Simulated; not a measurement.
**Sn2As3: a trial structure relaxed**

Where does Sn2As3 go from the start given, tetradymite type (R-3m, No. 166)?

Method: DFT PBE, scalar-relativistic, plane waves, PAW.

### Step 1. Starting point

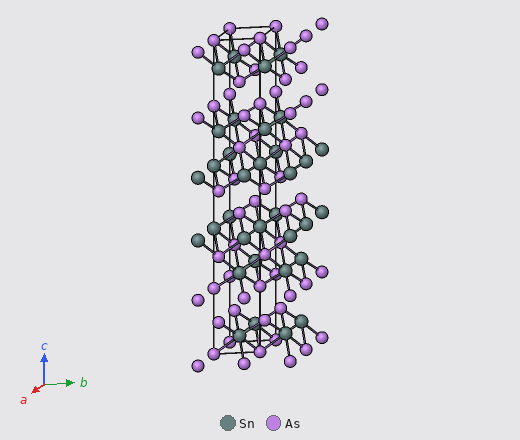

Start, viewed slightly off an axis; tin teal, arsenic purple. 2×2×1 cells are drawn. Atoms on the faces are drawn again on the opposite ones. The cell drawn here is the conventional one.

Coordinates:

```
CELL_PARAMETERS angstrom
1.93009 1.11434 8.94696
-1.93009 1.11434 8.94696
0.00000 -2.22868 8.94696
ATOMIC_POSITIONS crystal
Sn 0.40000 0.40000 0.40000
Sn 0.60000 0.60000 0.60000
As 0.00000 0.00000 0.00000
As 0.20950 0.20950 0.20950
As 0.79050 0.79050 0.79050
```

### Step 2. A first look at the start

Contents of input.yaml:

```yaml
crystal:
  lattice:
    - [1.9300937798, 1.1143401633, 8.9469637204]
    - [-1.9300937798, 1.1143401633, 8.9469637204]
    - [0.0, -2.2286803267, 8.9469637204]
  atoms:
    - { symbol: Sn, position: [0.4, 0.4, 0.4] }
    - { symbol: Sn, position: [0.6, 0.6, 0.6] }
    - { symbol: As, position: [0.0, 0.0, 0.0] }
    - { symbol: As, position: [0.2095, 0.2095, 0.2095] }
    - { symbol: As, position: [0.7905, 0.7905, 0.7905] }
basis:
  ecutwfc: 420
kpoints:
  mp_grid: { grid: [6, 6, 6] }
hamiltonian:
  xc: pbe
scf:
  occupations: { method: gaussian, width: 0.1 }
  lower_state_search: "off"
output:
  forces: true
  stress: true
  eigenvalues: true
```

Run with:

```
> dft run input.yaml --threads 1 --pin off --max-ram 2560MiB --backend cpu --events-out ev --progress --plain --runs-dir out
```

The program printed, cut to the lines that bear on the results:

```text
Warning: RAYON_NUM_THREADS=1 ignored (pool sized by the plan → 1); use --threads N
[...]
Pseudopotentials: kind: paw
Pseudopotential: Sn, paw, valence charge 14, recommended cutoff 420 eV (normal), Sn.paw
Pseudopotential: As, paw, valence charge 15, recommended cutoff 420 eV (normal), As.paw
Functional definition: PBE
[...]
Crystal: 5 atoms, lattice volume = 115.458 Å³
Basis set: ecut = 420 eV, 2279 PW (Γ), FFT grids on a1−a3, a2−a3, a3, exchange–correlation on 54×54×128 points (8 copies of the dense FFT grid, shifted against one another)
Bands: 44, of which v1, the nominal top of the filled ones, is band 37 counted from 1 (36 counted from 0)
Symmetry: 12 space group operations
[...]
SCF converged after 8 iterations
Free energy (F): -26616.141785 eV
[...]
E sigma→0 (E₀):  -26616.134659 eV
Entropy (-TS):   -0.014252 eV (-2.850 meV/atom)
Fermi energy:    10.761946 eV
[...]
--- Forces (eV/Å), atoms counted from 1 ---
  atom   1  Sn     0.00000000    -0.00000000     0.04001964
  atom   2  Sn     0.00000000     0.00000000    -0.04001964
  atom   3  As     0.00000000     0.00000000    -0.00000000
  atom   4  As     0.00000000     0.00000000    -0.71672918
  atom   5  As     0.00000000    -0.00000000     0.71672918
[...]
--- Stress (GPa, compression-positive) ---
        5.533000      -0.000000       0.000000
       -0.000000       5.533000       0.000000
        0.000000       0.000000       1.014839
  P = ⅓ Tr σ = 4.0269 GPa (40.269 kbar)
--- Band table (eV; the first three rows and the last of 32) ---
[...]
```

Wall time 26 s (1 thread of an x86-64 CPU, shared host); peak memory 0.46 GiB.

The probe gives pressure 4.0 GPa, largest force 0.72 eV/Å, gap on this mesh none (metal). Stress or forces are large, so a loose relaxation on a coarse mesh comes first.

(Part 1 of 3 ends here.)
